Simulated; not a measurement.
H4OSi

```yaml
atoms:
  - { symbol: Si, position_ang: [-0.0217, -0.0239, -0.0010] }
  - { symbol: O, position_ang: [-0.0247, -0.0961, 1.6351] }
  - { symbol: H, position_ang: [-0.8432, -0.1559, 2.1007] }
  - { symbol: H, position_ang: [1.3861, 0.0181, -0.4167] }
  - { symbol: H, position_ang: [-0.7216, 1.1804, -0.4886] }
  - { symbol: H, position_ang: [-0.6830, -1.2041, -0.5910] }
```

These are results of an electronic-structure code, RHF/def2-mTZVP, not measurements.

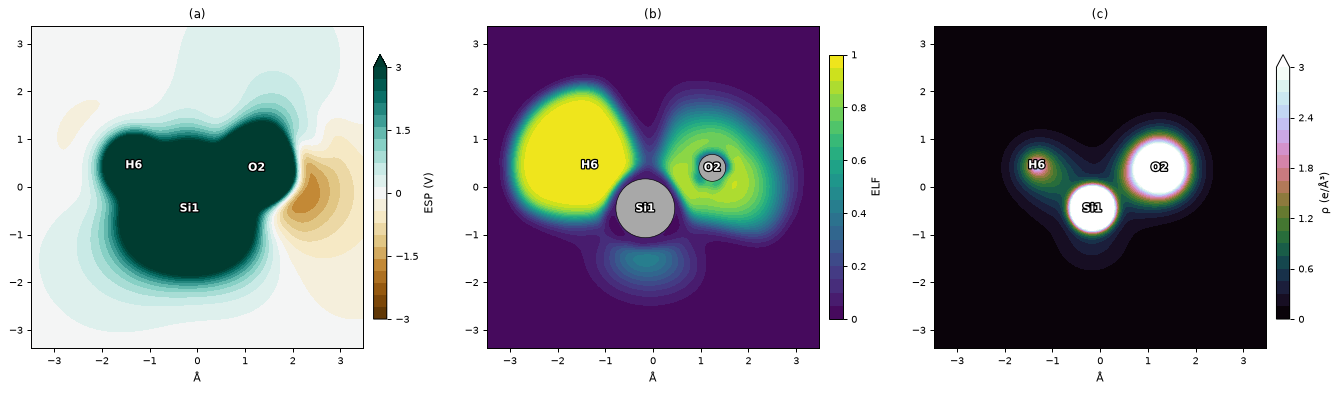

Figure 1. (a) molecular electrostatic potential; (b) electron localisation function; (c) total electron density on the plane of atoms O2, Si1 and H6. Grey discs cover the atomic cores in the ELF map.

Question: Read the bonding off the picture.

Answer:
- The section cuts through Si, O and H sites.
- Si–O (1.64 Å): ρ at the midpoint is about 1.2 e/Å³; the ELF peaks at about 0.90 between the atoms; a shared but strongly polarised pair.
- Si–H (1.48 Å): the density is about 0.8 e/Å³ at the midpoint; the ELF climbs to about 1 towards the hydrogen, as it does in any bond to H.
- The ELF also peaks beside O2, away from the bonds: lone-pair regions.
- In this plane, outside the dense part of the molecule, the potential is most negative (−1.8 V) near O2.

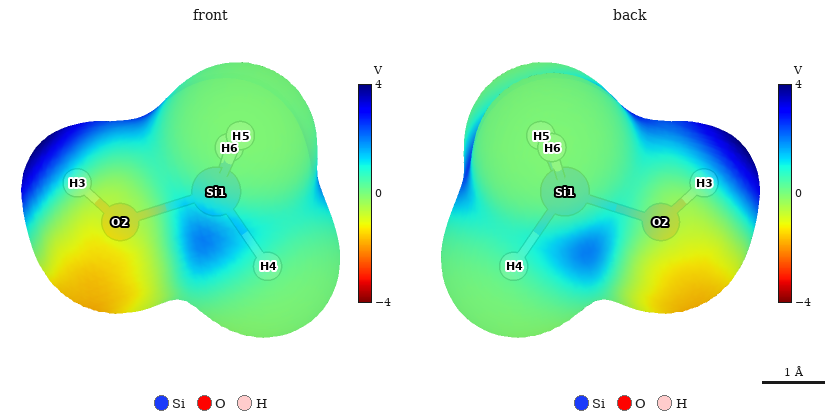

Figure 2. The electrostatic potential painted on the density surface at 0.004 e/bohr³, seen from the front and from behind; the colour scale runs from red (negative) to blue (positive).

Question: Which sites attract a positive test charge, and which a negative one?

Answer: A positive charge is drawn to the negative regions and a negative charge to the positive ones. The most negative region (about −1.7 V) lies over O2, the most positive (about +3.8 V) over H3. O2 is a likely acceptor of a hydrogen bond.

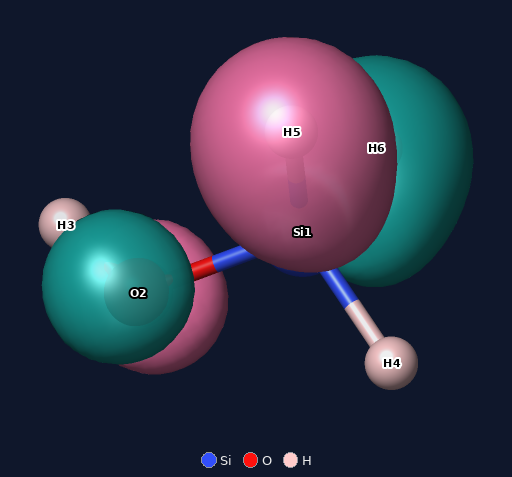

Figure 3. The HOMO at ±0.15 Å⁻³ᐟ² (teal and pink are the two phases), seen at a tilt.

Question: Where does this orbital lie, and at what energy?

Answer: It lies mainly on Si1 (about 30 %), O2 (about 25 %), H5 (about 20 %) and H6 (about 20 %). Its energy is −12.43 eV.

Cost: the run behind this (6 atoms in its input) took 2.8 s of wall time on one thread of Intel Xeon 6975P-C (Granite Rapids), with a peak memory of 0.11 GiB. Launch command: `dft run input.yaml --threads 1 --pin off --max-ram 2048MiB --backend cpu --events-out ev --progress --plain --runs-dir out`. The host was shared with other jobs. The program was a development build.
